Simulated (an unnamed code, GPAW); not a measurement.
# Ag chain with a P atom bridging one bond: current against bias, fitted and tested on a withheld row

System: Ag chain with a P atom bridging one bond, 14 Ag and 1 P in the cell. Cell as run: a = 9.000, b = 9.000, c = 37.440 Å, angles 90.0, 90.0, 90.0°, 15 atoms.

Method: unnamed-code plane waves; relaxation of the junction with the lead ends held; GPAW LCAO, PAW setups; Landauer transmission from Green's functions with principal layers (ASE), zero bias (GPAW 26.7.0). Settings shared by all rows: DZP basis, PBE, grid spacing 0.2 Å, smearing width 0.1 eV, energies (-2, 2, 0.025) eV, broadening 0.0001 eV, 1×1×2 SCF mesh, 11 k-points along the leads, period 10.64 Å, temperature 300 K. The run had no spin polarisation, so a magnetic state, which chains and small molecules with open shells often have, wasn't tested. The currents use the zero-bias T(E) throughout, which holds only while the bias is small against the distance to the nearest feature.

Current through one cell, from the zero-bias transmission. not self-consistent under bias; the bias window is split evenly.

Results; the value marked ? is withheld:

```
bias (V)  current (μA)
     0.1          5.69
     0.2         11.35
     0.5         27.94
       1         53.19
     1.5             ?
       2         89.60
```

Fit the rows given and predict the current at bias = 1.5 V.

**Law.** With a transmission fixed at zero bias and a window split evenly, the current is odd in the bias: the first term is the conductance and the next ones follow the change of the transmission across the window. In symbols, I = c1 V + c3 V³ + c5 V⁵, with current in μA.

**Fit.** Least squares on 5 rows gives c1 = 56.8527, c3 = -3.8808 and c5 = 0.2169.

```
bias (V)  computed     fit  computed − fit
     0.1      5.69   5.681           0.009
     0.2     11.35  11.340           0.010
     0.5     27.94  27.948          -0.008
       1     53.19  53.189           0.001
       2     89.60  89.600           0.000
```

In this fit the linear term is a conductance of 0.734 G₀ (G₀ = 77.48 μS).

**Prediction.** At bias = 1.5 V the law predicts 73.828 μA. The computed value is 74.41 μA, 0.582 above the prediction (0.8 % of it). The row lies between fitted rows, so this is an interpolation. The miss is 82 times the rms residual of the fit, 0.007.

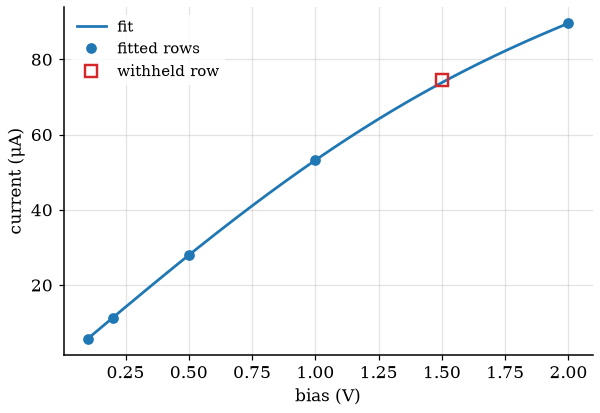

The rows, the fitted law and the withheld row.

The run (GPAW, transmission, PBE, LCAO, Ag14P, 15 atoms, k-mesh 1×1×2, basis dzp, transverse mesh 1×1) took 93 s on 1 thread of Arm Neoverse V2, shared host.

[Logs are printed without paths, hosts, clocks, repeated set-up lines and the standing remarks that a program may print on its own settings, such as how far it seeks lower states.]

[Hosts, paths, dates, database ids (printed as entryN), source tags and the programs' standing remarks are cut or masked in the printed files.]
